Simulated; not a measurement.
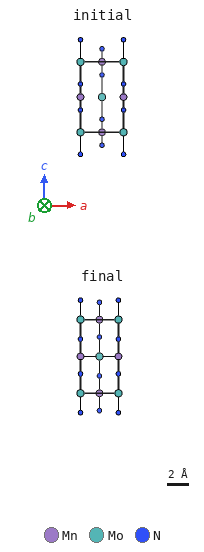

The structure of solid MnMoN2 (a generated structure, set up in I4/mmm) (coarse preliminary run) before (top) and after (bottom) a relaxation, at one scale.

A ball-and-stick model of the conventional cell (2 times the calculation's cell), seen along the b axis. Lengths and directions refer to the drawn axes.

Level of theory: DFT PBE, scalar-relativistic, plane waves, PAW.

Input
```yaml
crystal:
  lattice:
    - [-2.12779749, 2.12779749, 3.47920055]
    - [2.12779749, -2.12779749, 3.47920055]
    - [2.12779749, 2.12779749, -3.47920055]
  atoms:
    - { symbol: Mn, position: [0.5, 0.5, 0.0], spin: 4.0 }
    - { symbol: Mo, position: [0.0, 0.0, 0.0], spin: 1.0 }
    - { symbol: "N", position: [0.68517754, 0.68517754, 0.0] }
    - { symbol: "N", position: [0.31482246, 0.31482246, 0.0] }
basis:
  ecutwfc: 420
kpoints:
  mp_grid: { grid: [6, 6, 6] }
hamiltonian:
  xc: pbe
scf:
  occupations: { method: gaussian, width: 0.1 }
  lower_state_search: "off"
output:
  forces: true
  stress: true
  eigenvalues: true
  populations: true
magnetization:
  spin_polarized: true
relax:
  adjacent_minimum: "off"
  f_tol: 0.04
  max_steps: 70
  cell: { stress_tol: 0.4 }
```

Run as
```bash
dft run input.yaml --threads 1 --pin off --max-ram 2560MiB --backend cpu --events-out ev --progress --plain --runs-dir out
```

Question: Summarise the run.

Answer: The largest moves relative to the cell, 0.37 Å, are those of N3 and N4. N3 goes along +c. Mo and Mn stay in place. Cell: a = b 4.256 → 3.755 Å (−11.8 %), c 6.958 → 7.278 Å (+4.6 %). Volume −18.6 %. Near-neighbour distances that change, for instance: Mn1–N3 1.289 → 1.716 Å, Mn1–Mo2 3.009 → 2.655 Å, Mo2–N3 2.191 → 1.924 Å. The space group stays I4/mmm (No. 139). After 7 accepted moves (9 points after the start) the energy has fallen by 3173 meV per atom. Largest force component: 36 eV/Å at the start, 0.0012 eV/Å at the end. Pressure: 65.52 GPa at the start and 0.00 GPa at the end. At 2 points the geometry stayed and the basis and grid were re-selected for the new cell (energy shift of 1.2 meV per atom at most each time). The program noted that the starting moments weren't kept. The run may lie on a higher electronic state than the lowest, so the end point isn't shown to be the ground-state structure. The run took 67 s on 1 thread of Intel(R) Xeon(R) 6975P-C (Granite Rapids), with other jobs on the host, peak memory 0.6 GiB.
